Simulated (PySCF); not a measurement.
# C₅H₇ClO₂: a tour of settings, part 2 of 2

PySCF 2.14.0. Atoms count from 0. The steps go on from the part before.

## Step 6: J couplings: B3LYP/aug-cc-pVDZ

The job: settings as JSON, then the geometry in Å.

```
{"job": {"kind": "j", "xc": "B3LYP", "basis": "aug-cc-pVDZ", "scf": {"level_shift": 0.2}}, "charge": 0, "multiplicity": 1}
C      1.893015     0.794853    -0.264707
C      1.782910    -0.661819     0.037843
C      0.649282    -1.345891     0.008424
Cl     0.575807    -3.038589     0.360924
O     -0.587337    -0.833833    -0.307650
C     -1.146019     0.084995     0.524552
C     -2.504196     0.479446     0.020914
O     -0.610977     0.498047     1.511435
H      1.879940     1.363066     0.665682
H      1.063466     1.134797    -0.880423
H      2.829089     0.998461    -0.778786
H      2.688244    -1.182195     0.306845
H     -3.255848    -0.006900     0.640169
H     -2.632989     0.169112    -1.010990
H     -2.628803     1.554441     0.121236
```

Method: B3LYP/aug-cc-pVDZ indirect spin-spin coupling, non-relativistic, gas phase.

Log:

```text
final grid: 127808 points
cycle   1  E = -805.2205223243  dE =  1.347e+00  |g| = 1.022e+00  |ddm| = 1.081e+01
cycle   2  E = -805.0869376091  dE =  1.336e-01  |g| = 1.408e+00  |ddm| = 4.053e+00
cycle   3  E = -805.4248897118  dE = -3.380e-01  |g| = 3.071e-01  |ddm| = 1.792e+00
cycle   4  E = -805.4429214244  dE = -1.803e-02  |g| = 8.525e-02  |ddm| = 5.790e-01
cycle   5  E = -805.4444413467  dE = -1.520e-03  |g| = 9.470e-03  |ddm| = 1.411e-01
cycle   6  E = -805.4444760110  dE = -3.466e-05  |g| = 6.659e-03  |ddm| = 4.265e-02
cycle   7  E = -805.4444848311  dE = -8.820e-06  |g| = 2.692e-03  |ddm| = 1.754e-02
cycle   8  E = -805.4444864146  dE = -1.584e-06  |g| = 7.182e-04  |ddm| = 8.413e-03
cycle   9  E = -805.4444865548  dE = -1.402e-07  |g| = 2.348e-04  |ddm| = 2.416e-03
cycle  10  E = -805.4444865754  dE = -2.057e-08  |g| = 6.449e-05  |ddm| = 9.483e-04
cycle  11  E = -805.4444865781  dE = -2.748e-09  |g| = 2.717e-05  |ddm| = 3.913e-04
cycle  12  E = -805.4444865787  dE = -5.527e-10  |g| = 1.137e-05  |ddm| = 1.740e-04
level shift removed, Fock matrix diagonalised once more
converged SCF energy = -805.4444865787

Indirect spin-spin couplings (Hz)
  i      j    bonds     total        FC       PSO       DSO        SD
  0 C    1 C    1     88.797    89.641    -1.067     0.222         -
  0 C    2 C    2     -4.843    -4.774    -0.088     0.020         -
  0 C    4 O    3      0.600     0.490     0.125    -0.016         -
  0 C    5 C    4     -0.642    -0.657    -0.021     0.036         -
  0 C    6 C    5      0.253     0.264     0.016    -0.027         -
  0 C    7 O    5     -0.792    -0.821     0.055    -0.025         -
  0 C    8 H    1    157.238   155.638     0.851     0.749         -
  0 C    9 H    1    140.148   138.479     0.861     0.809         -
  0 C   10 H    1    138.924   137.246     0.987     0.690         -
  0 C   11 H    2      0.598     0.817     0.036    -0.256         -
  1 C    2 C    1    181.257   188.469    -7.539     0.327         -
  1 C    4 O    2     -2.347    -3.451     1.103     0.001         -
  1 C    5 C    3      2.509     2.533    -0.025     0.001         -
  1 C    7 O    4     -0.223    -0.208     0.005    -0.020         -
  1 C    8 H    2    -10.162   -10.235     0.099    -0.026         -
  1 C    9 H    2     -5.543    -5.368    -0.125    -0.050         -
  1 C   10 H    2     -5.904    -5.743    -0.079    -0.082         -
  1 C   11 H    1    176.719   175.543     0.140     1.036         -
  1 C   14 H    5      0.222     0.298     0.128    -0.203         -
  2 C    4 O    1     10.697     8.433     2.471    -0.207         -
  2 C    5 C    2     -4.366    -4.257    -0.149     0.040         -
  2 C    6 C    3      3.531     3.529     0.072    -0.071         -
  2 C    7 O    3     -0.406    -0.691     0.315    -0.030         -
  2 C    8 H    3      8.789     8.874     0.009    -0.095         -
  2 C    9 H    3      4.440     4.512    -0.285     0.213         -
  2 C   10 H    3      8.170     8.193     0.272    -0.295         -
  2 C   11 H    2      0.607     1.866    -1.175    -0.085         -
  2 C   13 H    4      0.301     0.356     0.152    -0.207         -
  2 C   14 H    4      0.497     0.578     0.219    -0.300         -
  4 O    5 C    1     22.408    17.427     5.189    -0.208         -
  4 O    6 C    2    -20.814   -21.161     0.368    -0.021         -
  4 O    8 H    4     -0.877    -0.948     0.019     0.052         -
  4 O    9 H    4     -0.263    -0.146     0.117    -0.234         -
  4 O   10 H    4     -0.625    -0.700    -0.057     0.132         -
  4 O   11 H    3     -1.725    -2.149     0.176     0.248         -
  4 O   12 H    3     -0.318    -0.391    -0.004     0.077         -
  4 O   13 H    3     -1.247    -1.224     0.181    -0.204         -
  4 O   14 H    3     -4.141    -4.247    -0.071     0.178         -
  5 C    6 C    1    128.575   129.690    -1.419     0.304         -
  5 C    7 O    1      4.699    -6.642    11.472    -0.131         -
  5 C    8 H    5      1.990     1.972    -0.050     0.068         -
  5 C    9 H    5      0.370     0.184    -0.258     0.444         -
  5 C   10 H    5      0.539     0.608     0.170    -0.240         -
  5 C   11 H    4     -1.363    -1.197     0.170    -0.337         -
  5 C   12 H    2     -6.460    -6.551    -0.073     0.164         -
  5 C   13 H    2     -4.957    -4.793    -0.274     0.110         -
  5 C   14 H    2     -4.537    -4.424    -0.238     0.124         -
  6 C    7 O    2     -1.959    -3.161     1.165     0.038         -
  6 C   12 H    1    148.014   146.332     0.948     0.734         -
  6 C   13 H    1    142.528   140.948     0.829     0.751         -
  6 C   14 H    1    148.144   146.549     0.871     0.724         -
  7 O    8 H    6     -0.354    -0.176     0.041    -0.219         -
  7 O    9 H    6     -0.444    -0.311    -0.037    -0.096         -
  7 O   10 H    6     -0.467    -0.474    -0.118     0.126         -
  7 O   12 H    3     -1.705    -1.921     0.090     0.127         -
  7 O   13 H    3     -2.317    -2.890     0.252     0.321         -
  7 O   14 H    3     -0.964    -1.341     0.326     0.051         -
  8 H    9 H    2    -14.553   -14.206     1.747    -2.094         -
  8 H   10 H    2    -14.848   -14.392     2.038    -2.494         -
  8 H   11 H    3      2.268     2.483     0.851    -1.066         -
  8 H   13 H    7     -0.170    -0.004     0.512    -0.678         -
  9 H   10 H    2    -11.724   -11.282     1.979    -2.422         -
  9 H   11 H    3      8.620     9.425     1.750    -2.554         -
  9 H   12 H    7     -0.218    -0.010     0.581    -0.789         -
  9 H   14 H    7      0.162     0.009    -0.424     0.578         -
 10 H   11 H    3      5.961     5.830     0.222    -0.091         -
 10 H   12 H    7     -0.234     0.044     0.790    -1.068         -
 10 H   13 H    7     -0.162     0.003     0.503    -0.668         -
 11 H   12 H    6     -0.362    -0.026     0.800    -1.136         -
 11 H   13 H    6     -0.317     0.015     0.783    -1.114         -
 12 H   13 H    2    -13.832   -13.379     2.047    -2.499         -
 12 H   14 H    2    -15.675   -15.256     2.041    -2.459         -
 13 H   14 H    2    -10.850   -10.319     2.126    -2.657         -
```

Run time: 51 s. Hardware: 1 thread of Arm Neoverse V2, shared host; peak memory 1 GiB.

The basis is not made for couplings: without tight functions at the nuclei these values are rough.

Couplings of 1 Hz or more, nine at most for each number of bonds, with means over like pairs (isotopes 13C, 1H, 17O):

| pair | bonds | J (Hz) | Fermi contact (Hz) | dihedral (°) |
| --- | --- | --- | --- | --- |
| C1–C2 | 1 | 181.3 | 188.5 | – |
| C1–H11 | 1 | 176.7 | 175.5 | – |
| C6–H12 | 1 | 146.2 | 144.6 | – |
| C0–H8 | 1 | 145.4 | 143.8 | – |
| C5–C6 | 1 | 128.6 | 129.7 | – |
| C0–C1 | 1 | 88.8 | 89.6 | – |
| O4–C5 | 1 | 22.4 | 17.4 | – |
| C2–O4 | 1 | 10.7 | 8.4 | – |
| C5–O7 | 1 | 4.7 | -6.6 | – |
| O4–C6 | 2 | -20.8 | -21.2 | – |
| H8–H9 | 2 | -13.7 | -13.3 | – |
| H12–H13 | 2 | -13.5 | -13.0 | – |
| C1–H8 | 2 | -7.2 | -7.1 | – |
| C5–H12 | 2 | -5.3 | -5.3 | – |
| C0–C2 | 2 | -4.8 | -4.8 | – |
| C2–C5 | 2 | -4.4 | -4.3 | – |
| C1–O4 | 2 | -2.3 | -3.5 | – |
| C6–O7 | 2 | -2.0 | -3.2 | – |
| C2–H8 | 3 | 7.1 | 7.2 | – |
| H8–H11 | 3 | 5.6 | 5.9 | – |
| C2–C6 | 3 | 3.5 | 3.5 | -178 |
| C1–C5 | 3 | 2.5 | 2.5 | -66 |
| O4–H12 | 3 | -1.9 | -2.0 | – |
| O4–H11 | 3 | -1.7 | -2.1 | 180 |
| O7–H12 | 3 | -1.7 | -2.1 | – |
| C5–H11 | 4 | -1.4 | -1.2 | – |

The spin-dipole term was not solved, so all couplings lack that part.

The response was solved for the nuclei of C, H alone, so couplings that need other nuclei can be missing.

Quadrupole couplings from the field gradients of the same density:

| atom | isotope | eQq/h (MHz) | η |
| --- | --- | --- | --- |
| Cl3 | 35Cl | -67.3 | 0.07 |
| O4 | 17O | -9.488 | 0.41 |
| O7 | 17O | 9.132 | 0.15 |

Shifts (PBE0/pcSseg-1, scaled to CDCl3) and these couplings together give the proton spectrum at 600 MHz below. Couplings to quadrupolar nuclei are left out.

1H NMR δ 5.54 (q, J = 5.6 Hz, 1H), 2.18 (s, 3H), 1.67 (d, J = 5.6 Hz, 3H).

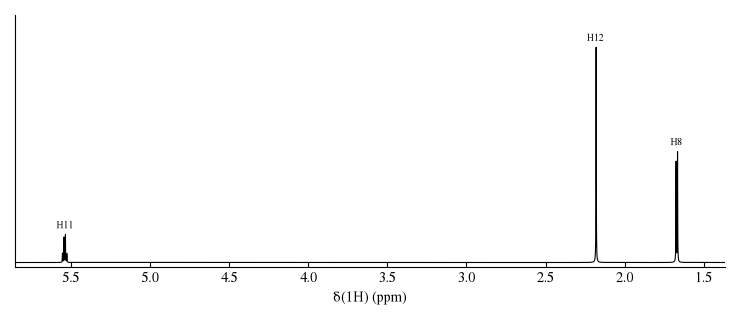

Simulated proton spectrum at 600 MHz, by exact diagonalisation of each spin system; lines 1.2 Hz wide, exchangeable protons uncoupled.

## Step 7: Summary of results

What follows sums up all 2 parts.

```
                                                              quantity                                            value
                                13C shifts against TMS (PBE0/pcSseg-1)              171.4, 147.0, 124.2, 22.5, 16.4 ppm
1H shifts against TMS (PBE0/pcSseg-1, means over atoms taken as alike)                             5.76, 2.21, 1.66 ppm
                               35Cl shifts against HCl (PBE0/pcSseg-1)                                          275 ppm
                                17O shifts against H2O (PBE0/pcSseg-1)                                 453.3, 273.1 ppm
                                 surface potential, least and greatest                               -1.48 V and 1.08 V
                                       lowest singlet (PBE0/def2-SVPD)                      5.61 eV (221 nm), f = 0.019
                              brightest single state of those computed                      state 5, 6.80 eV, f = 0.180
                                                        lowest triplet                                          4.10 eV
                     largest coupling of the table (B3LYP/aug-cc-pVDZ)                          1J(C,C) C1–C2, 181.3 Hz
                                         property runs in this session  5, of which 1 failed and 0 gave unsound results
```

Single values in the summary come from the first run of each kind that ended normally (PBE0/pcSseg-1; PBE0/def2-SVPD; B3LYP/aug-cc-pVDZ), which need not be the best level. The most deshielded carbon is C5 (ester carbonyl carbon), at 171.4 ppm: it is a carbonyl in resonance with an O or N lone pair, the region of acids, esters and amides. The most deshielded hydrogen is H11 (hydrogen on a β carbon of an enol-ether or enamine type C=C), at 5.76 ppm: a vinylic proton, deshielded by the sp2 carbon and the C=C anisotropy. At PBE0/pcSseg-1: The largest span, 703 ppm, is at O7, where the paramagnetic term is -522 ppm. The lowest singlet, at 5.61 eV, is HOMO→LUMO 0.88, HOMO→LUMO+1 0.10 and is weak; of the 6 states computed, the strongest absorption comes from state 5 at 6.80 eV. The lowest triplet lies 1.52 eV below the lowest singlet (triplets in Tamm-Dancoff, singlets in full TDDFT). In the run at B3LYP/aug-cc-pVDZ, the largest coupling of the table is C1–C2, 181.3 Hz, of which the Fermi-contact term gives 188.5 Hz. Couplings across rotatable bonds belong to this one conformer; where others are populated, the observed values are averages. Couplings from bases without tight functions are rough.
